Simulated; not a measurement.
BPH4F2: several calculations on one system

## 1. Relaxation

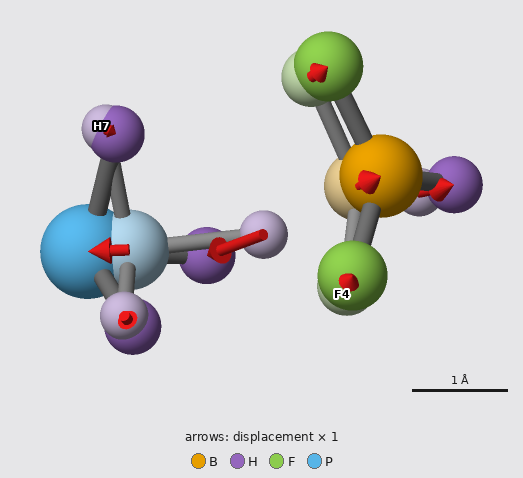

This is a relaxation of BPH$_{4}$F$_{2}$. The starting structure is drawn faded, the final one solid; red arrows show the displacements, at their true length. The two geometries are superimposed by the best rigid fit.

The picture is a ball-and-stick view, seen from a free direction.

The run was meant to prepare an end point of a later path (reaction) calculation, from a guessed geometry; whether the relaxed structure still is that end point isn't judged here.

Computed with RKS B3LYP/def2-SVP. Set-up: no spin polarisation; force threshold 0.03 eV/Å; at most 50 steps.

Question: Which element moves most?

Answer: Hydrogen: up to 1.00 Å, against 0.44 Å for phosphorus.

Question: What did the optimiser do to the structure, and how much energy did it gain?

Answer: An H atom moves most after the best rigid fit: 1.00 Å. By element the largest moves are H 1.00 Å, P 0.44 Å, B 0.36 Å, F 0.26 Å. Some distances before and after: H–P 1.425 → 1.431 Å, B–H 1.194 → 1.200 Å. The energy falls by 19.4 kJ/mol in 13 accepted moves (14 points after the start). Largest force component: 0.46 eV/Å at the start, 0.022 eV/Å at the end. The line search rejected the trial step at point 2 of the run, counted from 0. The forces were under the threshold at step 7 (counted from 0), but the run went on from there.

## 2. Relaxation

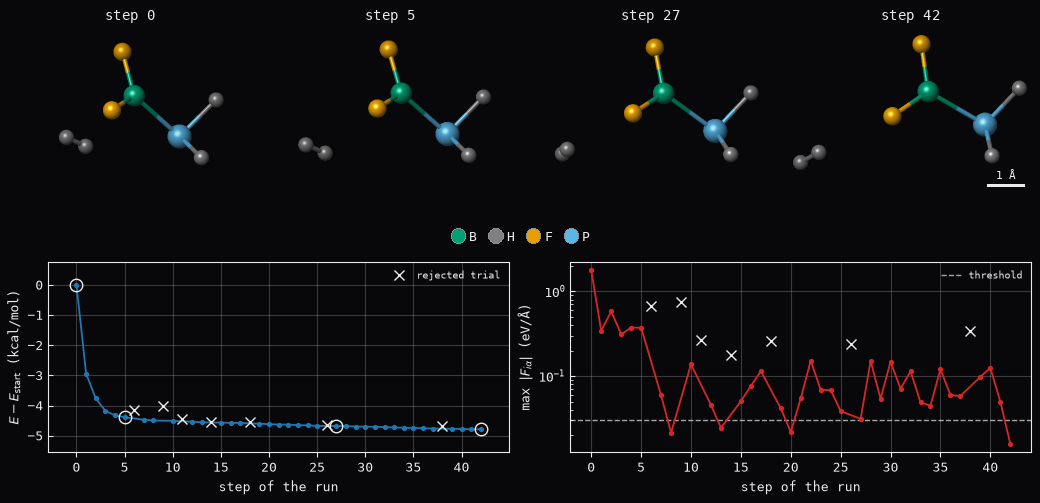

Frames of a relaxation of BPH4F2, marked on the history of the run. Style: ball-and-stick. Shown at a tilt.

The run was meant to prepare an end point of a later path (reaction) calculation, from a guessed geometry; whether the relaxed structure still is that end point isn't judged here.

The calculation used an electronic-structure code, RKS B3LYP/def2-SVP. Settings: no spin polarisation; force threshold 0.03 eV/Å; at most 50 steps.

Question: What happens along the run?

Answer: The energy falls by 4.79 kcal/mol in 35 accepted moves (42 points after the start). The largest force component goes from 1.8 to 0.016 eV/Å. The line search rejected the trial steps at points 6, 9, 11, 14, 18, 26, 38 of the run, counted from 0. The forces were under the threshold at step 8 (counted from 0), but the run went on from there. An H atom moves most after the best rigid fit: 1.83 Å. Largest moves by element: H 1.83 Å, P 0.77 Å, F 0.73 Å, B 0.44 Å. Some distances before and after: H–H 0.717 → 0.761 Å, B–P 1.918 → 1.931 Å. From step 0 to 5: H atoms move most (0.64 Å), energy −4.39 kcal/mol. From step 5 to 27: an H atom moves most (0.61 Å), energy −0.29 kcal/mol. From step 27 to 42: an H atom moves most (0.66 Å), energy −0.11 kcal/mol.

```
step  E − E(0), kcal/mol  largest force component, eV/Å      note
   0                0.00                         1.7655          
   1               -2.94                         0.3415          
   2               -3.76                         0.5818          
   3               -4.18                         0.3109          
   4               -4.33                         0.3728          
   5               -4.39                         0.3718          
   6               -4.13                         0.6726  rejected
   7               -4.47                         0.0592          
   8               -4.50                         0.0214          
   9               -4.02                         0.7563  rejected
  10               -4.51                         0.1378          
  12               -4.54                         0.0455          
  13               -4.56                         0.0245          
  15               -4.57                         0.0504          
  17               -4.58                         0.1146          
  18               -4.55                         0.2612  rejected
  20               -4.62                         0.0218          
  22               -4.63                         0.1521          
  23               -4.65                         0.0686          
  25               -4.68                         0.0385          
  27               -4.68                         0.0313          
  29               -4.70                         0.0542          
  30               -4.70                         0.1479          
  32               -4.72                         0.1140          
  34               -4.74                         0.0446          
  35               -4.75                         0.1208          
  37               -4.76                         0.0582          
  39               -4.77                         0.0979          
  40               -4.78                         0.1250          
  42               -4.79                         0.0159
```

Limits of the set-up: the start holds two separate molecules, 2.4 Å apart at their closest, whose relative position is a soft coordinate and is computed without a dispersion correction.

## 3. Path

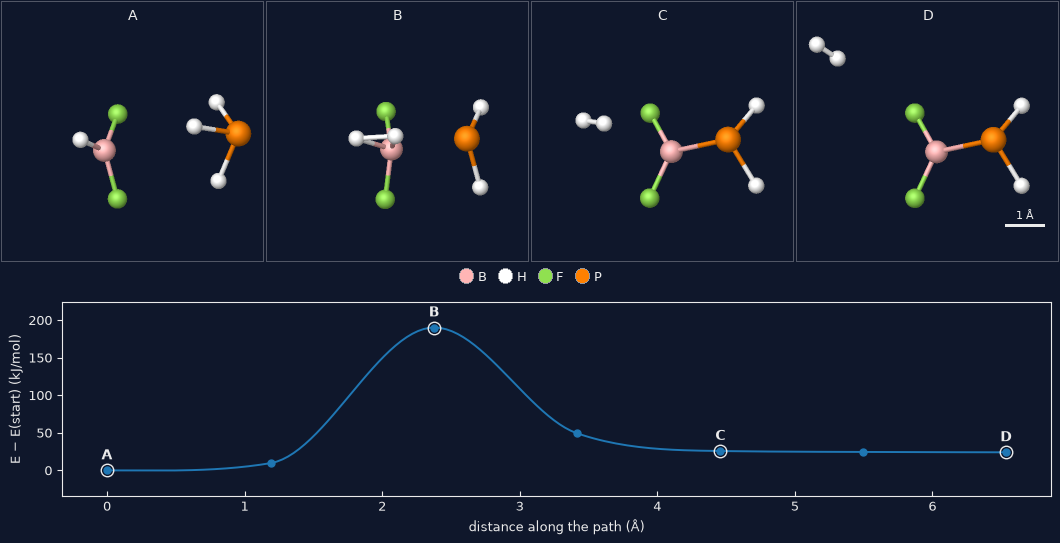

A nudged-elastic-band calculation for BPH₄F₂, made up at the start of BHF₂ and PH3. Images are numbered from 0 (start) to 6 (end). Frames A to D are images 0, 2, 4, 6. A ball-and-stick model, seen at a tilt.

Theory: RKS B3LYP/def2-SVP. Set-up: 5 movable images; climbing image; force threshold 0.03 eV/Å; iteration limit 60; starting path through a guess of the saddle point.

Q: Describe the mechanism and the energy profile.

A: Breaking: B–H (1.20 → 3.50 Å), H–P (1.43 → 5.18 Å). Forming: B–P (3.85 → 1.93 Å), H–H (3.32 → 0.76 Å). The highest point, image 2, lies 190.3 kJ/mol above the start and 166.2 kJ/mol above the end; the end is at +24.1 kJ/mol relative to the start. The band converged in 42 iterations, with a climbing image at the top.

Limits of the set-up: the start holds two separate molecules, 3.0 Å apart at their closest, whose relative position is a soft coordinate and is computed without a dispersion correction.

The run took 9 min on 1 thread of Arm Neoverse V1, with other jobs on the host, peak memory 0.16 GiB.
